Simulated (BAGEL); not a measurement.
# CH5BN− (SMILES [BH3-]N=C): B3LYP/6-31G(d) (density fitting with qzvpp-jkfit, spherical functions)

What is the energy change on altering one bond length of CH5BN− at B3LYP/6-31G* (density fitting with qzvpp-jkfit, spherical functions)? 

The calculation is run with BAGEL 1.2.2.

## 1. The structure to begin with

The species is CH5BN− (8 atoms), meant as a singlet with charge -1. As SMILES, `[BH3-]N=C`. Geometry: relaxed at GFN2-xTB.

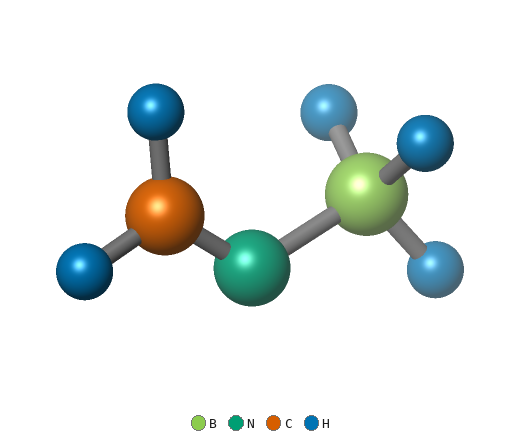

The structure, seen from a chosen angle (boron green, nitrogen teal, carbon orange, hydrogen blue).

## 2. The energy at B3LYP/6-31G(d) (density fitting with qzvpp-jkfit, spherical functions)

Contents of input.json:

```json
{ "bagel": [

{
  "title": "molecule",
  "basis": "6-31gs.json",
  "df_basis": "qzvpp-jkfit",
  "angstrom": true,
  "geometry": [
    { "atom": "B", "xyz": [       0.165600,       1.032650,       0.317000 ] },
    { "atom": "N", "xyz": [       0.676790,      -0.343350,      -0.170270 ] },
    { "atom": "C", "xyz": [      -0.078150,      -1.293200,      -0.410600 ] },
    { "atom": "H", "xyz": [      -0.623460,       1.495860,      -0.501040 ] },
    { "atom": "H", "xyz": [       1.127090,       1.777360,       0.440280 ] },
    { "atom": "H", "xyz": [      -0.400090,       0.897810,       1.397340 ] },
    { "atom": "H", "xyz": [      -1.192360,      -1.302570,      -0.318090 ] },
    { "atom": "H", "xyz": [       0.324580,      -2.264550,      -0.754640 ] }
  ]
},

{
  "title": "ks",
  "xc_func": "b3lyp",
  "charge": -1
},

{
  "title": "print",
  "file": "orbitals.molden",
  "orbitals": true
}

]}
```

The basis set 6-31G* is read from a file made from the Basis Set Exchange's data (not shown).

Started as:

```
BAGEL_NUM_THREADS=1 BAGEL input.json > input.out
```

Output:

```text
* using 1 threads per process

  ===============================================================
  ===============================================================

  *** Geometry ***

  { "atom" : "B", "xyz" : [      0.312939,      1.951426,      0.599043 ] },
  { "atom" : "N", "xyz" : [      1.278948,     -0.648837,     -0.321764 ] },
  { "atom" : "C", "xyz" : [     -0.147682,     -2.443794,     -0.775922 ] },
  { "atom" : "H", "xyz" : [     -1.178169,      2.826766,     -0.946828 ] },
  { "atom" : "H", "xyz" : [      2.129891,      3.358724,      0.832009 ] },
  { "atom" : "H", "xyz" : [     -0.756061,      1.696615,      2.640590 ] },
  { "atom" : "H", "xyz" : [     -2.253234,     -2.461501,     -0.601103 ] },
  { "atom" : "H", "xyz" : [      0.613367,     -4.279379,     -1.426063 ] },

  Number of auxiliary basis functions:      317

  Since a DF basis is specified, we compute 2- and 3-index integrals:
    o Being stored without compression. Storage requirement is 0.007 GB

  Number of basis functions:       52
  Number of electrons      :       23

    * METHOD: MOLECULE                             0.08

  *** Kohn-Sham DFT ***

    * Removing 13558 points whose weight is below 1.00e-10
    * Grid points: 105690

  === Nuclear Repulsion ===
    63.9412384149

       - DIIS with orbital gradients will be used.

  === KS iteration (b3lyp / 6-31gs.json) ===
      0        -94.43391237          0.17583738           0.18
      1        -85.16735823          0.13660942           0.17
      2        -94.66364782          0.18946121           0.17
      3       -107.33413371          0.13926822           0.17
      4       -107.23998421          0.16109381           0.17
      5       -107.14266256          0.16123072           0.17
      6       -112.70287764          0.15669194           0.17
      7        -84.44949504          0.18805660           0.17
      8       -120.59200756          0.02237419           0.17
      9       -120.49759691          0.03374140           0.17
     10       -120.69819351          0.00668277           0.17
     11       -120.70632743          0.00133800           0.17
     12       -120.70672627          0.00030158           0.17
     13       -120.70674540          0.00006924           0.17
     14       -120.70674634          0.00002361           0.17
     15       -120.70674645          0.00000510           0.17
     16       -120.70674646          0.00000151           0.17
     17       -120.70674646          0.00000093           0.17
     18       -120.70674646          0.00000015           0.17
     19       -120.70674646          0.00000005           0.17
     20       -120.70674646          0.00000001           0.17
    * SCF iteration converged.

    * Permanent dipole moment:
           (    0.251196,     1.553226,     0.475443) a.u.

    * METHOD: KS                                   4.05

    * METHOD: PRINT                                0.01

  ===============================================================
```

Run time: 4.5 s. Hardware: 1 thread of Arm Neoverse V1, shared host; peak memory 0.26 GiB.

## 3. The distorted shape at the same level

Contents of input.json:

```json
{ "bagel" : [

{
  "title" : "molecule",
  "basis" : "6-31gs.json",
  "df_basis" : "qzvpp-jkfit",
  "angstrom" : "true",
  "geometry" : [
    { "atom" : "B", "xyz" : [    0.250475,    1.052881,    0.154907 ] },
    { "atom" : "N", "xyz" : [    0.761665,   -0.323119,   -0.332363 ] },
    { "atom" : "C", "xyz" : [    0.006725,   -1.272969,   -0.572693 ] },
    { "atom" : "H", "xyz" : [   -0.538585,    1.516091,   -0.663133 ] },
    { "atom" : "H", "xyz" : [    1.211965,    1.797591,    0.278187 ] },
    { "atom" : "H", "xyz" : [   -0.400090,    0.897810,    1.397340 ] },
    { "atom" : "H", "xyz" : [   -1.107485,   -1.282339,   -0.480183 ] },
    { "atom" : "H", "xyz" : [    0.409455,   -2.244319,   -0.916733 ] }
  ]
},
{
  "title" : "ks",
  "xc_func" : "b3lyp",
  "charge" : -1
},
{
  "title" : "print",
  "file" : "orbitals.molden",
  "orbitals" : "true"
}

]}
```

The basis set 6-31G* is read from a file made from the Basis Set Exchange's data (not shown).

Started as:

```
BAGEL_NUM_THREADS=1 BAGEL input.json > input.out
```

Output:

```text
* using 1 threads per process

  ===============================================================
  ===============================================================

  *** Geometry ***

  { "atom" : "B", "xyz" : [      0.473329,      1.989657,      0.292732 ] },
  { "atom" : "N", "xyz" : [      1.439338,     -0.610606,     -0.628075 ] },
  { "atom" : "C", "xyz" : [      0.012708,     -2.405563,     -1.082233 ] },
  { "atom" : "H", "xyz" : [     -1.017778,      2.864997,     -1.253140 ] },
  { "atom" : "H", "xyz" : [      2.290282,      3.396955,      0.525697 ] },
  { "atom" : "H", "xyz" : [     -0.756061,      1.696615,      2.640590 ] },
  { "atom" : "H", "xyz" : [     -2.092843,     -2.423270,     -0.907414 ] },
  { "atom" : "H", "xyz" : [      0.773758,     -4.241148,     -1.732374 ] },

  Number of auxiliary basis functions:      317

  Since a DF basis is specified, we compute 2- and 3-index integrals:
    o Being stored without compression. Storage requirement is 0.007 GB

  Number of basis functions:       52
  Number of electrons      :       23

    * METHOD: MOLECULE                             0.08

  *** Kohn-Sham DFT ***

    * Removing 13356 points whose weight is below 1.00e-10
    * Grid points: 105892

  === Nuclear Repulsion ===
    63.4803714929

       - DIIS with orbital gradients will be used.

  === KS iteration (b3lyp / 6-31gs.json) ===
      0        -94.48162140          0.17542954           0.18
      1        -85.39397236          0.13588389           0.17
      2        -94.81131913          0.18918737           0.17
      3       -107.45494337          0.13865900           0.17
      4       -107.40331289          0.15937957           0.17
      5       -107.27491861          0.15967234           0.17
      6       -113.12062423          0.15483170           0.17
      7        -84.77851304          0.18909409           0.17
      8       -120.57912613          0.02248119           0.17
      9       -120.49374543          0.03358708           0.17
     10       -120.68815542          0.00770420           0.17
     11       -120.69925229          0.00135545           0.17
     12       -120.69962867          0.00050905           0.17
     13       -120.69968942          0.00019202           0.17
     14       -120.69969752          0.00004143           0.17
     15       -120.69969788          0.00000512           0.17
     16       -120.69969788          0.00000120           0.17
     17       -120.69969788          0.00000058           0.17
     18       -120.69969788          0.00000026           0.17
     19       -120.69969788          0.00000004           0.17
     20       -120.69969788          0.00000002           0.17
     21       -120.69969788          0.00000001           0.17
    * SCF iteration converged.

    * Permanent dipole moment:
           (    0.173633,     1.573819,     0.662926) a.u.

    * METHOD: KS                                   4.21

    * METHOD: PRINT                                0.01

  ===============================================================
```

Run time: 4.5 s. Hardware: 1 thread of Arm Neoverse V1, shared host; peak memory 0.26 GiB.

## 4. Results

Level: B3LYP/6-31G* (density fitting with qzvpp-jkfit, spherical functions).

```
                                                              quantity          value
                                             first shape: total energy  -120.70675 Eh
                                              first shape: HOMO energy        0.06 eV
                                              first shape: LUMO energy        5.86 eV
    first shape: HOMO–LUMO gap (to an unbound level, set by the basis)        5.80 eV
                                         distorted shape: total energy  -120.69970 Eh
                                          distorted shape: HOMO energy       -0.06 eV
                                          distorted shape: LUMO energy        5.69 eV
distorted shape: HOMO–LUMO gap (to an unbound level, set by the basis)        5.75 eV
     energy change with the B1–H6 bond stretched from 1.227 to 1.411 Å       0.192 eV
```

What this shows: With the B1–H6 bond stretched from 1.227 to 1.411 Å the energy rises by 0.19 eV (4.4 kcal/mol). The first shape isn't relaxed at this level, so the change isn't measured from a minimum. The HOMO (first shape) lies at positive energy, 0.06 eV, from the functional's self-interaction, a short basis or an electron that isn't bound; only total energies against the neutral tell.
